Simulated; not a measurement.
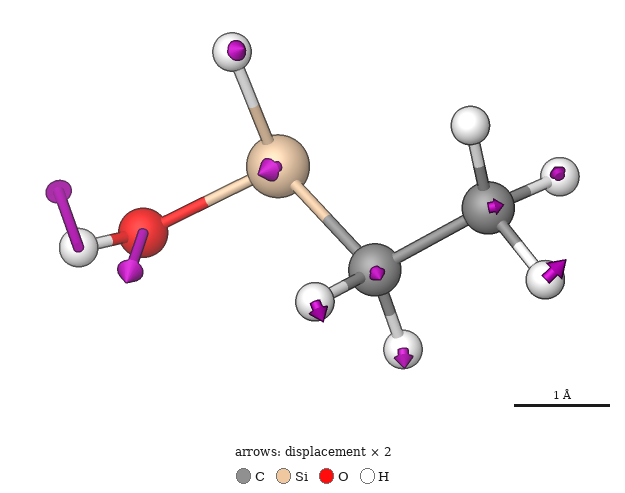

This is a relaxation of C₂H₇OSi (multiplicity 2) (coarse preliminary run). The starting structure is drawn; purple arrows show the displacements, magnified 2 times. The two geometries are superimposed by the best rigid fit.

A ball-and-stick model, seen at a tilt.

The start comes from a force field.

Computed with an electronic-structure code, UKS PBE-D4/def2-SVP. Set-up: force threshold 0.03 eV/Å; at most 200 steps.

**Which element moves most?**

Hydrogen: up to 0.74 Å, against 0.48 Å for oxygen.

**What did the optimiser do to the structure, and how much energy did it gain?**

The atom that moves furthest after the best rigid fit is an H atom (0.74 Å). Largest moves by element: H 0.74 Å, O 0.48 Å, Si 0.17 Å, C 0.09 Å. Near-neighbour distances that change, for instance: H–O 0.895 → 0.973 Å, C–C 1.478 → 1.533 Å, C–Si 1.846 → 1.896 Å, C–H 1.070 → 1.111 Å. Bond angles that change, for instance: C–Si–O 113.9° → 105.5°, O–Si–H 102.9° → 111.0°, Si–O–H 121.7° → 114.6°. Among other motions, groups turn about O–Si by about 105°. Over 11 geometry steps the energy falls by 0.555 eV. Largest force component: 4.2 eV/Å at the start, 0.014 eV/Å at the end. The run took about 30 core-seconds on a shared host.
